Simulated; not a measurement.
# Photoemission of Si(111) with OH on 25 % of the top atoms and H on the rest, part 3 of 3

What would XPS and angle-resolved spectra of Si(111) with OH on 25 % of the top atoms and H on the rest look like?

DFT, PBE, plane-wave PAW, scalar-relativistic; PAW set soft_1.

So far: The starting structure; Relaxation; Bands by layer.

### Step 3. Bands by layer (continued)

The intensity has structure finer than the step of the table below, so its rows give means over 2.5 eV, whole bins alone (the curve runs from -22.4 to 1.41 eV). Peaks (eV: height): O K -8.89: 29.1, -4.09: 99.9; O K, E along x -4.19: 86.7; O K, E along y -3.99: 148; O K, E along z -9.09: 57.8, -4.29: 74.7; Si K-beta -2.09: 100.0.

Shapes are the site's partial DOS without matrix elements, which overweights lines from ligand s bands. Table of intensity by emission energy less the core level's binding energy, zero at the valence-band maximum; means over each step; 7 of 9 lines; values in % of the unpolarised maximum:

| emission energy less the core level's binding energy (eV) | O K | O K, E along x | O K, E along y | O K, E along z | Si K-beta | Si K-beta, E along x | Si K-beta, E along y |
| --- | --- | --- | --- | --- | --- | --- | --- |
| -20.0 | 1.03 | 2.16 | 0.612 | 0.308 | 0.465 | 0.249 | 0.249 |
| -17.5 | 0.290 | 0.387 | 0.179 | 0.304 | 0.375 | 0.352 | 0.352 |
| -15.0 | 0.407 | 0.400 | 0.222 | 0.598 | 0.615 | 0.621 | 0.620 |
| -12.5 | 1.36 | 1.07 | 0.470 | 2.55 | 1.98 | 2.06 | 2.06 |
| -10.0 | 16.9 | 12.4 | 3.50 | 35.0 | 11.2 | 12.2 | 12.1 |
| -7.5 | 20.9 | 25.6 | 8.27 | 28.8 | 19.8 | 19.6 | 19.6 |
| -5.0 | 55.8 | 61.4 | 64.2 | 41.8 | 38.3 | 34.9 | 35.2 |
| -2.5 | 37.9 | 31.2 | 65.7 | 16.7 | 90.1 | 90.0 | 89.7 |
| 0.0 | 4.23 | 3.57 | 7.48 | 1.65 | 26.1 | 30.3 | 30.4 |

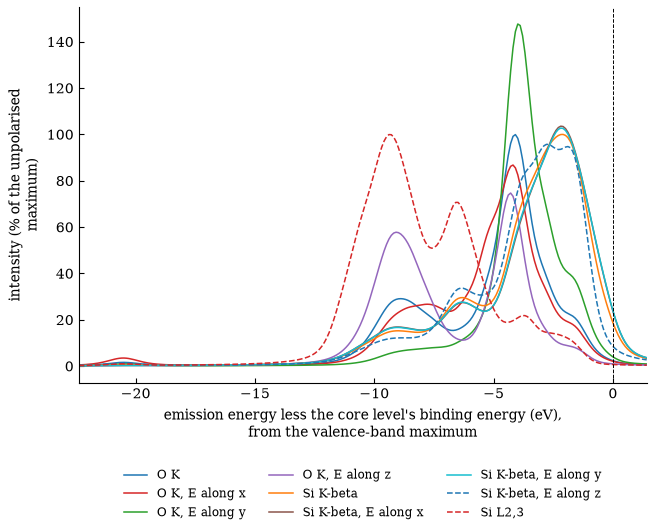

Intensity, plotted against emission energy less the core level's binding energy.

Sums over each group's atoms; left-over states aren't shared out by site. Site centres, by row:

| group | element | shell | occupied states | centre of occupied part (eV) | centre up to the window's top (eV) |
| --- | --- | --- | --- | --- | --- |
| adsorbate | O | 2s | 1.647 | -18.68 | -16.78 |
| adsorbate | O | 2p | 5.063 | -5.316 | -4.974 |
| adsorbate | H | 1s | 3.672 | -6.215 | -3.387 |
| layer 1 | Si | 3s | 4.674 | -8.263 | -5.44 |
| layer 1 | Si | 3p | 10.36 | -4.002 | -1.404 |
| layer 2 | Si | 3s | 4.843 | -7.859 | -5.113 |
| layer 2 | Si | 3p | 11.19 | -3.554 | -1.252 |
| layer 3 | Si | 3s | 4.835 | -7.893 | -5.067 |
| layer 3 | Si | 3p | 11.02 | -3.661 | -1.238 |
| middle | Si | 3s | 4.831 | -7.897 | -5.032 |
| middle | Si | 3p | 11.03 | -3.66 | -1.237 |
| other layers | Si | 3s | 9.523 | -8.033 | -5.218 |
| other layers | Si | 3p | 21.88 | -3.629 | -1.226 |
| other layers | H | 1s | 4.112 | -5.068 | -2.99 |

Window up to 4.6 eV. Shell moments, by row:

| element | shell | occupied states an atom | centre of occupied part (eV) | rms width of occupied part (eV) | centre up to the window's top (eV) | rms width up to the window's top (eV) |
| --- | --- | --- | --- | --- | --- | --- |
| O | 2s | 1.647 | -18.68 | 4.963 | -16.78 | 7.754 |
| O | 2p | 5.063 | -5.316 | 2.82 | -4.974 | 3.23 |
| H | 1s | 0.973 | -5.609 | 3.651 | -3.184 | 5.091 |
| Si | 3s | 1.196 | -7.994 | 2.412 | -5.179 | 5.254 |
| Si | 3p | 2.728 | -3.686 | 2.559 | -1.263 | 3.954 |

Recipe: projected DOS times atomic cross section and asymmetry factor (linear light, 54.7° from the polarisation), occupied states only, Fermi edge at 300 K, a Lorentzian width of 0.05 eV growing by 0.05 eV per eV of binding energy, and a resolution of 0.2 eV. Each atom is damped by exp[−depth/(λ cos θ)], θ = 0° from the normal, λ from the universal curve. Curves are cut 10 eV under the photon energy, above any shell that the free atom's threshold puts out of reach, or at the lower edge of the window: 11.2 eV at 21.2 eV, 22.4 eV at 100 eV, 22.4 eV at 900 eV, 22.4 eV at 1486.7 eV and 22.4 eV at 9251.7 eV. Matrix elements of the solid and inelastic losses aren't modelled, nor non-dipole terms, which matter above 3 keV.

Share of each shell in the spectrum's area (%), by photon energy:

| shell | 21.2 eV | 100 eV | 900 eV | 1486.7 eV | 9251.7 eV |
| --- | --- | --- | --- | --- | --- |
| O 2s | 0.0 | 8.9 | 9.1 | 8.3 | 5.5 |
| O 2p | 43.6 | 30.3 | 3.1 | 1.7 | 0.2 |
| H 1s | 30.7 | 1.8 | 0.2 | 0.1 | 0.0 |
| Si 3s | 6.9 | 18.9 | 55.3 | 65.2 | 88.2 |
| Si 3p | 18.8 | 40.1 | 32.4 | 24.6 | 6.1 |

Cross sections used, in Mb an electron:

| shell | 21.2 eV | 100 eV | 900 eV | 1486.7 eV | 9251.7 eV |
| --- | --- | --- | --- | --- | --- |
| O 2s | - | 0.26 | 0.0034 | 9.4e-4 | 4.8e-6 |
| O 2p | 2.7 | 0.29 | 3.7e-4 | 6.3e-5 | 5.3e-8 |
| H 1s | 1.9 | 0.019 | 1.6e-5 | 3.0e-6 | 6.0e-9 |
| Si 3s | 0.13 | 0.076 | 0.0016 | 5.3e-4 | 4.8e-6 |
| Si 3p | 0.15 | 0.070 | 4.1e-4 | 8.8e-5 | 1.4e-7 |

Regions along c: top from 15.2 to 21.7 Å, middle from 9.8 to 14.9 Å, bottom from 3.0 to 9.5 Å.

The largest force component on a free atom is 0.024 eV/Å, so the atoms are at rest for these settings too.

### Step 4. Results

```
ionisation potential          : 4.62 eV
electron affinity (Kohn–Sham) : 3.54 eV
```

The valence top of Si(111) with OH on 25 % of the top atoms and H on the rest lies 4.62 eV below the vacuum and the lowest empty level 3.54 eV. Only the strongest levels a point were stored, too few to count surface states. A full set of core levels wasn't obtained in this session. At 21.2 eV the valence spectrum has its highest listed peaks within 10.8 eV at 1.7 eV (mixed, Si 3p leading), 2.3 eV (mixed, Si 3p leading), 2.9 eV (mixed, O 2p leading), 3.8 eV (O 2p) and 5.2 eV (O 2p). At 1486.7 eV the valence spectrum has its highest listed peaks within 13 eV at 1.7 eV (Si 3p), 3.7 eV (Si 3p), 6.0 eV (Si 3s), 6.6 eV (Si 3s) and 9.2 eV (Si 3s). The shell named is the one with most of the intensity, cross sections included, not always the one with most states there. In the main run, from 1486.7 eV towards hard X-rays the Si 3s share grows by 23 points, as its cross section falls more slowly with photon energy than those of the shells it gains on. The spectra rest on a 3×3×1 mesh, so closely spaced maxima can be ripples of the mesh. The slab's own atoms span 7.1 Å, so bulk bands appear as a few quantum-well levels, and states of the two faces can mix. The affinity uses the Kohn–Sham gap, which is too small, so the true affinity is lower and the true ionisation potential usually higher.

Measured cost of this study's runs, whether or not they are used above (PBE, Si24H8O, 33 atoms, k-mesh 3×3×1, cutoff 420 eV), all on 4 threads of Intel Xeon 6975P-C (Granite Rapids), shared host:

| run | wall time |
| --- | --- |
| relaxation of atoms | 55 s |
| SCF, states at listed k-points and DOS | 2.3 min |

[Logs are printed without paths, hosts, clocks, repeated set-up lines and the standing remarks that a program may print on its own settings, such as how far it seeks lower states.]

[Hosts, paths, dates, database ids (printed as entryN), source tags and the programs' standing remarks are cut or masked in the printed files.]

[Maps of the electrostatic potential energy from the program leave out the sawtooth potential of an applied field or a dipole correction, so their vacuum need not be flat; work functions include it.]
